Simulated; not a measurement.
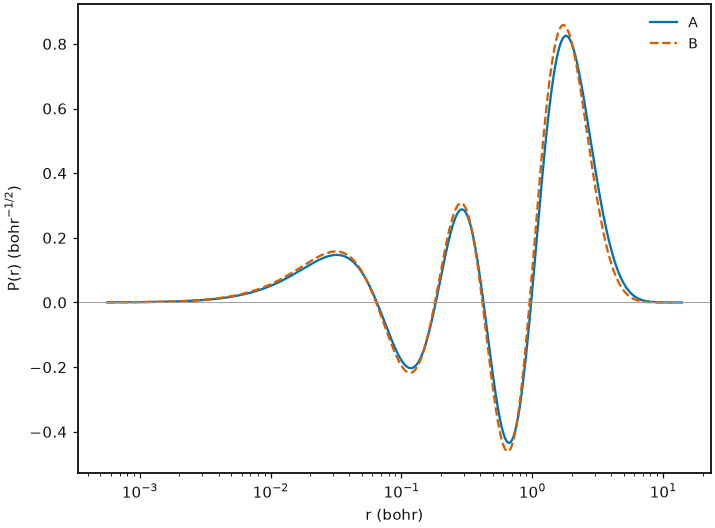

Two nuclei with the same 89 electrons, [Rn] 6d1 7s2 (6d3/2: 1), were computed: Ac; Th⁺. Theory: Dirac Kohn-Sham, LDA (Slater exchange, Perdew-Wang correlation), spin-unpolarised, spherical densities, finite nucleus (computed with the in-house radial solver).

The plot shows P(r) = r R(r) of the 6p3/2 orbital in both runs (large components where relativistic).

Q: Which curve belongs to which run?

Answer: A is Ac (⟨r⟩ = 2.05 bohr, eigenvalue −18.4 eV); B is Th⁺ (⟨r⟩ = 1.93 bohr, eigenvalue −28.6 eV). The larger nuclear charge pulls the orbital in.

Run times: of two timed runs behind this, the shorter took 0.19 s of wall time and the longer 0.2 s, on one thread (processor not recorded).
